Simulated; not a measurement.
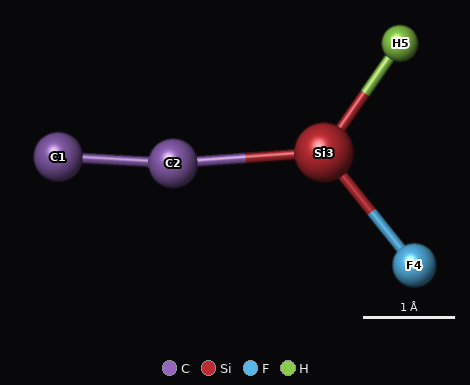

**Figure 1.** The structure (ball-and-stick view, seen on its broad side; atoms are numbered from 1 in the order of the input). Bond lengths as drawn: C–C 1.28 Å, C–Si 1.68 Å, F–Si 1.60 Å and H–Si 1.47 Å.

## C₂HFSi: single-point calculation

- system: C₂HFSi
- method: B2PLYP/def2-SVP, RKS

The geometry was optimised with PBE0/def2-SVP.

The input
```yaml
crystal:
  periodic: [false, false, false]
  atoms:
    - {symbol: C, position_ang: [1.062563, -2.109847, 1.031011]}
    - {symbol: C, position_ang: [0.379865, -1.145692, 0.545516]}
    - {symbol: Si, position_ang: [-0.443914, 0.240419, 0.071547]}
    - {symbol: F, position_ang: [-1.431823, 0.325650, -1.186878]}
    - {symbol: H, position_ang: [-0.428690, 1.582170, 0.679903]}
basis:
  gaussian:
    orbitals: def2-SVP
correlation:
  frozen_orbitals: {C: 1, F: 1, H: 0, Si: 5}
hamiltonian:
  xc: {name: B2PLYP}
```

Run on 1 thread of Arm Neoverse V2, 24 GiB of memory available, shared host.

Command:
```bash
dft run in.yaml --threads 1 --pin off --max-ram 3480MiB --events-out events.jsonl --progress --plain --runs-dir runs
```

What the program printed
```
Functional definition: B2PLYP
  name "B2PLYP"
  parameter a = 0.53
  parameter c = 0.27
  exchange = (1 - a)*b88_x + a*exact_x
  correlation = (1 - c)*lyp_c + c*(mp2_os + mp2_ss)
636 factors; integrals over basis functions are off by at most 8.5e-4 eV
mean field evaluation 1: about -12657.8252 eV, gradient 4.2e1 eV
mean field evaluation 2: about -12658.0269 eV, gradient 4.2e1 eV
mean field evaluation 4: about -12662.6143 eV, gradient 8.5e0 eV
mean field evaluation 8: about -12662.8377 eV, gradient 8.8e-1 eV
mean field evaluation 16: about -12662.8401 eV, gradient 2.6e-4 eV
mean field -12662.84005741 eV, -465.3507889287 hartree, gradient 5.7e-6 eV, S^2 0.000000; 0 other end points of the search recorded, 0 dependent functions left out
8 core orbitals not correlated: weight in the atoms' cores, before any rotation towards them, 1.000 or more for the frozen orbitals, at most 0.000 for the correlated occupied ones
reference -12662.84017803 eV, -465.3507933612 hartree; 10, 10 occupied and 47, 47 virtual orbitals, 636 factors
second order -17.13919712 eV of doubles, -0.00000000 eV of singles
Total energy: -12667.46776125 eV, -465.5208539079 hartree
```

Summary

```json
{"quantity": "outcome", "value": "converged"}
{"quantity": "total energy", "value": "−465.520854 hartree"}
{"quantity": "SCF energy", "value": "−465.350793 hartree"}
{"quantity": "basis functions", "value": "65"}
{"quantity": "SCF solution under orbital rotations", "value": "stable"}
{"quantity": "wall time", "value": "1.7 s"}
{"quantity": "peak memory", "value": "0.1 GiB"}
```
